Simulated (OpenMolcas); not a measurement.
# Single-point calculation of C2H2Cl4 (part 3 of 3)

Continued. System: C2H2Cl4 (1,1,1,2-tetrachloroethane). Method: CASSCF/ANO-XS-VDZP, DKH2 (OpenMolcas 26.06). The geometry comes from this level: GFN2-xTB.

Geometry of the input (Å):
```
Cl -0.9272  -1.4800  1.2370
C  0.3552  -0.6694  0.3129
C  -0.1801  0.5984  -0.3235
Cl -1.5054  0.2351  -1.4444
Cl 1.1451  1.3686  -1.2344
Cl -0.7569  1.7334  0.9115
H  1.1671  -0.4284  1.0004
H  0.7022  -1.3577  -0.4594
```

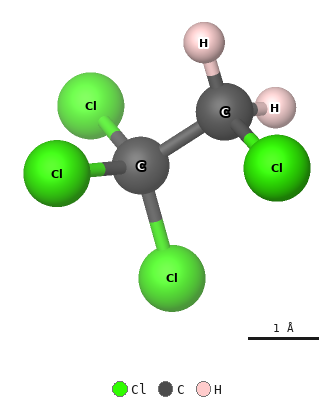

Figure 1. The input geometry (ball-and-stick view, seen at a tilt).

Output, continued:
```
               1 CL1           2 C2            3 C3            4 CL4           5 CL5           6 CL6
    1 CL1      0.000000
    2 C2       3.356813        0.000000
    3 C3       5.110302        2.865186        0.000000
    4 CL4      6.113361        5.129494        3.351140        0.000000
    5 CL5      8.131663        5.060686        3.369315        5.461887        0.000000
    6 CL6      6.111968        5.129597        3.351977        5.462465        5.462397        0.000000
    7 H7       4.450981        2.061221        4.062620        6.958470        5.419283        5.471395
    8 H8       4.450922        2.062129        4.063264        5.470650        5.421200        6.959609

               7 H7            8 H8
    7 H7       0.000000
    8 H8       3.386045        0.000000

                    *******************************************
                    *    InterNuclear Distances / angstrom    *
                    *******************************************

               1 CL1           2 C2            3 C3            4 CL4           5 CL5           6 CL6
    1 CL1      0.000000
    2 C2       1.776349        0.000000
    3 C3       2.704255        1.516191        0.000000
    4 CL4      3.235051        2.714411        1.773347        0.000000
    5 CL5      4.303091        2.677999        1.782965        2.890306        0.000000
    6 CL6      3.234314        2.714466        1.773790        2.890612        2.890576        0.000000
    7 H7       2.355357        1.090751        2.149846        3.682264        2.867761        2.895337
    8 H8       2.355327        1.091232        2.150186        2.894943        2.868776        3.682867

               7 H7            8 H8
    7 H7       0.000000
    8 H8       1.791818        0.000000

                    **************************************
                    *    Valence Bond Angles / degree    *
                    **************************************
                          Atom centers                 Phi
                      3 C3       2 C2       7 H7       110.04
                      3 C3       2 C2       8 H8       110.04
                      7 H7       2 C2       8 H8       110.41
--

            Nuclear Potential Energy            536.88061289 au

--- Stop Module: gateway /rc=_RC_ALL_IS_WELL_ ---

--- Start Module: seward ---

                                              &SEWARD

                       available to each process: 1.9 GB of memory, 1 thread

               SEWARD will generate:
                  Multipole Moment integrals up to order  2
                  Kinetic Energy integrals
                  Nuclear Attraction integrals (finite nuclei - Gaussian type)
                  One-Electron Hamiltonian integrals
                  Velocity integrals
                  Relativistic Douglas-Kroll-Hess integrals:
                    - Parametrization         : EXP
                    - DKH order of Hamiltonian: 2
                    - DKH order of Properties : 0
                         - multipole moment operators
                         - electric potential operators
                         - contact operators
                  Orbital angular momentum around ( -0.7690   0.7096  -0.2065 )
                  Velocity quadrupole around ( -0.7690   0.7096  -0.2065 )
                  RI decomposed two-electron repulsion integrals stored Cholesky style
                   - acCD auxiliary basis
                   - CD Threshold:   1.00E-04

                   Integrals are discarded if absolute value <: 1.00E-14
                   Integral cutoff threshold is set to       <: 1.00E-16

            Nuclear Potential Energy            536.88061289 au

      Basis set specifications :
      Symmetry species         a
      Basis functions          110

--- Stop Module: seward /rc=_RC_ALL_IS_WELL_ ---
--- Module seward spent 1 second ---

>>> COPY step2.RunFile RUNFIL2

--- Start Module: expbas ---

                                              &EXPBAS

                       available to each process: 1.9 GB of memory, 1 thread

 Header on input orbitals file:
* RASSCF average (pseudo-natural) orbitals

 Information from input runfile
           Number of symmetries    1
      Number of basis functions   48

 Information from expanded basis set runfile
           Number of symmetries    1
      Number of basis functions  110
 New orbitals have been built in file EXPORB
--- Stop Module: expbas /rc=_RC_ALL_IS_WELL_ ---

--- Start Module: rasscf ---

                                              &RASSCF

                       available to each process: 1.9 GB of memory, 1 thread

      Header of the ONEINT file:
      --------------------------

      OrdInt status: non-squared

      Cartesian coordinates in angstrom:
      -----------------------------------------------------
      No.  Label        X            Y            Z
      -----------------------------------------------------
       1   CL1       -0.92719000  -1.47999000   1.23696000
       2   C2         0.35519000  -0.66937000   0.31294000
       3   C3        -0.18008000   0.59839000  -0.32354000
       4   CL4       -1.50537000   0.23508000  -1.44442000
       5   CL5        1.14506000   1.36865000  -1.23440000
       6   CL6       -0.75689000   1.73340000   0.91152000
       7   H7         1.16707000  -0.42842000   1.00035000
       8   H8         0.70221000  -1.35773000  -0.45941000
      -----------------------------------------------------
      Nuclear repulsion energy =  536.88061289

++    Wave function specifications:
      -----------------------------

      Number of closed shell electrons          76
      Number of electrons in active shells       6
      Max number of holes in RAS1 space          0
      Max nr of electrons in RAS3 space          0
      Number of inactive orbitals               38
      Number of active orbitals                  6
      Number of secondary orbitals              66
      Spin quantum number                      0.0
      State symmetry                             1
--

++    Orbital specifications:
      -----------------------

      Symmetry species                           1
                                                 a
      Frozen orbitals                            0
      Inactive orbitals                         38
      Active orbitals                            6
      RAS1 orbitals                              0
      RAS2 orbitals                              6
      RAS3 orbitals                              0
      Secondary orbitals                        66
      Deleted orbitals                           0
      Number of basis functions                110
--

++    CI expansion specifications:
      ----------------------------

      Number of CSFs                           175
      Number of spin combinations              210
      Number of determinants                   400
      Number of root(s) required                 1
      Root chosen for geometry opt.              1
      CI root used                               1

      highest root included in the CI            1
      max. size of the explicit Hamiltonian    175
--

++    Optimization specifications:
      ----------------------------

      RASSCF algorithm: LK RI/DF
      Maximum number of macro iterations       200
      Maximum number of SX iterations          100
      Threshold for RASSCF energy            1.000E-08
      Threshold for max MO rotation          1.000E-01
      Threshold for max BLB element          1.000E-04
      Level shift parameter                  5.000E-01
      Make Quasi-Newton update
--

      The MO-coefficients are taken from the file:
      step2.ExpOrb
      Title:Basis set expanded orbital file EXPORB

      Total molecular charge    0.00

      ************************************************************************************************************************
      *                                            Wave function control section                                             *
      ************************************************************************************************************************

                                         RASSCF iterations: Energy and convergence statistics
                                         ----------------------------------------------------

          iter iter root      energy       change     param      element    value   shift minimum  type update hh:mm:ss
 Nr of preliminary CI iterations:   1
      Total energies have been shifted. Add                -1000.00 au
        1   1   11    1  -920.09428130    0.00E+00  -1.07E-01*  29  61 1  1.97E-01*  0.00   0.00    SX    NO    0:00:00
        2   1   40    1  -920.47595780   -3.82E-01* -4.77E-02   30  45 1  8.65E-02*  0.00   0.00    SX    NO    0:00:00
        3   1   11    1  -920.51030147   -3.43E-02* -1.93E-02   28  60 1 -2.53E-02*  0.00   0.00    SX    NO    0:00:00
        4   1   11    1  -920.51523276   -4.93E-03* -1.73E-02   30  45 1  2.29E-02*  0.00   0.00    SX    NO    0:00:00
        5   1   11    1  -920.51589045   -6.58E-04* -1.07E-02   29  48 1 -8.76E-03*  0.00   0.74    QN   YES    0:00:00
        6   1   10    1  -920.51624316   -3.53E-04* -4.87E-03   29  48 1 -2.71E-03*  0.00   1.47    LS   YES    0:00:00
        7   1   10    1  -920.51630249   -5.93E-05* -8.70E-03   28  46 1 -8.47E-04*  0.00   1.20    QN   YES    0:00:00
        8   1   10    1  -920.51634048   -3.80E-05* -7.74E-03   28  60 1  5.98E-04*  0.00   1.34    QN   YES    0:00:00
        9   1    9    1  -920.51635582   -1.53E-05* -1.85E-03   30  45 1 -2.83E-04*  0.00   1.22    QN   YES    0:00:00
       10   1    8    1  -920.51635718   -1.36E-06* -3.45E-04   30  45 1 -1.58E-04*  0.00   1.10    QN   YES    0:00:00
       11   1    7    1  -920.51635737   -1.92E-07* -1.01E-04   30  45 1 -3.94E-05   0.00   1.17    QN   YES    0:00:00
       12   1    6    1  -920.51635739   -1.57E-08* -4.40E-05   28  46 1  2.16E-05   0.00   1.12    QN   YES    0:00:00
       13   1    5    1  -920.51635739   -2.29E-09  -1.72E-05   30  45 1  5.14E-06   0.00   0.92    QN   YES    0:00:00
      Convergence after 13 iterations
       14   1    5    1  -920.51635739   -3.15E-10  -1.72E-05   28  46 1  5.09E-06   0.00   0.92    QN   YES    0:00:00

      ************************************************************************************************************************
                                                      Wave function printout:
                       occupation of active orbitals, and spin coupling of open shells (u,d: Spin up or down)
      ************************************************************************************************************************

      Note: transformation to natural orbitals
      has been made, which may change the order of the CSFs.

      printout of CI-coefficients larger than  0.05 for root  1
      energy=   -1920.516357
      conf/sym  111111     Coeff  Weight
             1  222000  -0.97729 0.95509
            13  220020   0.07247 0.00525
            18  2udud0  -0.07251 0.00526
            27  u2d0ud  -0.05638 0.00318
            29  202200   0.06535 0.00427
            38  ud2u0d   0.08846 0.00783
            46  022002   0.07192 0.00517

      Natural orbitals and occupation numbers for root  1
      sym 1:   1.969248   1.970154   1.968994   0.034911   0.028512   0.028181

      ************************************************************************************************************************
      *                                                    Final results                                                     *
      ************************************************************************************************************************

++    Final optimization conditions:
      ------------------------------

      Average CI energy                           -1920.51635739
      RASSCF energy for state  1                  -1920.51635739
      Super-CI energy                                -0.00000000
      RASSCF energy change                           -0.00000000
      Max change in MO coefficients               1.427E-05
      Max non-diagonal density matrix element    -1.717E-05
      Maximum BLB matrix element                  5.090E-06
      (orbital pair  28,  46 in symmetry   1)
      Norm of electronic gradient            1.307E-05
--

      Final state energy(ies):
      ------------------------

::    RASSCF root number  1 Total energy:  -1920.51635739
      Von Neumann Entropy (Root   1) =  0.34158

      Mulliken population analysis for root number:  1
      -----------------------------------------------

++    Molecular charges:
      ------------------

      Mulliken charges per centre
      ---------------------------

                CL1     C2      C3      CL4     CL5     CL6     H7      H8
      Total   17.1193  6.2213  6.0894 17.0118 17.0216 17.0120  0.7622  0.7623

      N-E     -0.1193 -0.2213 -0.0894 -0.0118 -0.0216 -0.0120  0.2378  0.2377

      Total electronic charge=   82.000000

      Total            charge=   -0.000000
--

      Expectation values of various properties for root number:  1
      -----------------------------------------------------------

++    Molecular properties:
      ---------------------

      Charge (e):
                      =   -0.0000
      Dipole Moment (debye):
      Origin of the operator (angstrom)=   -0.4069    0.3755   -0.1093
                   X=  1.6597E+00               Y= -4.7489E-01               Z= -2.2758E-01           Total=  1.7412E+00
      Quadrupole Moment (debye*angstrom):
      Origin of the operator (angstrom)=   -0.4069    0.3755   -0.1093
                  XX= -6.0298E+01              XY= -2.0814E+00              XZ=  9.5410E-01              YY= -6.3311E+01
                  YZ=  1.8372E+00              ZZ= -6.2937E+01
      In traceless form (debye*angstrom)
                  XX=  2.8259E+00              XY= -3.1221E+00              XZ=  1.4312E+00              YY= -1.6939E+00
                  YZ=  2.7557E+00              ZZ= -1.1320E+00
--

      LoProp population analysis for root number:  1
      -----------------------------------------------

++    LoProp analysis:
      ----------------

++    Static properties:
      ------------------

      LoProp Charges per center

                   CL1      C2       C3       CL4      CL5      CL6      H7       H8
      Nuclear     17.0000   6.0000   6.0000  17.0000  17.0000  17.0000   1.0000   1.0000
      Electronic -17.1047  -6.1868  -5.9052 -17.0415 -17.0527 -17.0418  -0.8336  -0.8337

      Total       -0.1047  -0.1868   0.0948  -0.0415  -0.0527  -0.0418   0.1664   0.1663
--

      Natural Bond Order analysis for root number:  1

++    Natural Bond Order analysis
      ---------------------------
      Based on LoProp computed density
      -------------------------------------------------------------------------------------
      Atom A       Atom B       Bond Order
      -------------------------------------------------------------------------------------
      NBO located      1.000 non-bonded electrons on atom CL1
      NBO located      1.000 non-bonded electrons on atom CL1
      NBO located      1.000 non-bonded electrons on atom CL1
      NBO located      1.000 non-bonded electrons on atom CL1
      NBO located      1.000 non-bonded electrons on atom CL1
      NBO located      1.003 non-bonded electrons on atom C2
      NBO located      1.002 non-bonded electrons on atom C3
      NBO located      0.998 non-bonded electrons on atom CL4
      NBO located      0.998 non-bonded electrons on atom CL4
      NBO located      1.000 non-bonded electrons on atom CL4
      NBO located      1.000 non-bonded electrons on atom CL4
      NBO located      1.000 non-bonded electrons on atom CL4
      NBO located      1.000 non-bonded electrons on atom CL4
      NBO located      1.008 non-bonded electrons on atom CL5
      NBO located      1.000 non-bonded electrons on atom CL5
      NBO located      1.000 non-bonded electrons on atom CL5
      NBO located      1.000 non-bonded electrons on atom CL5
      NBO located      1.000 non-bonded electrons on atom CL5
      NBO located      1.000 non-bonded electrons on atom CL5
      NBO located      1.005 non-bonded electrons on atom CL6
      NBO located      1.001 non-bonded electrons on atom CL6
      NBO located      1.000 non-bonded electrons on atom CL6
      NBO located      1.000 non-bonded electrons on atom CL6
      NBO located      1.000 non-bonded electrons on atom CL6
      NBO located      1.000 non-bonded electrons on atom CL6
      The remaining   17.429 electrons are to be considered as diffuse
--

--

      Average orbitals are written to the RASORB file
      Natural orbitals for root   1 are written to the RASORB.1 file
      Spin density orbitals for root   1 are written to the SPDORB.1 file

--- Stop Module: rasscf /rc=_RC_ALL_IS_WELL_ ---
--- Module rasscf spent 6 seconds ---

.##################.
.# Happy landing! #.
.##################.

    Timing: Wall=11.71 User=10.61 System=0.85
```

Results in brief:

```tsv
quantity	value
outcome	converged
total energy	−1920.516357 hartree
CASSCF energy	−1920.516357 hartree
basis functions	110
wall time	12 s
peak memory	0.39 GiB
```

Also noted for this run: an active orbital turned away from the chosen space.

Hardware used: one thread of Intel Xeon Platinum 8488C (Sapphire Rapids). The host was shared with other jobs.
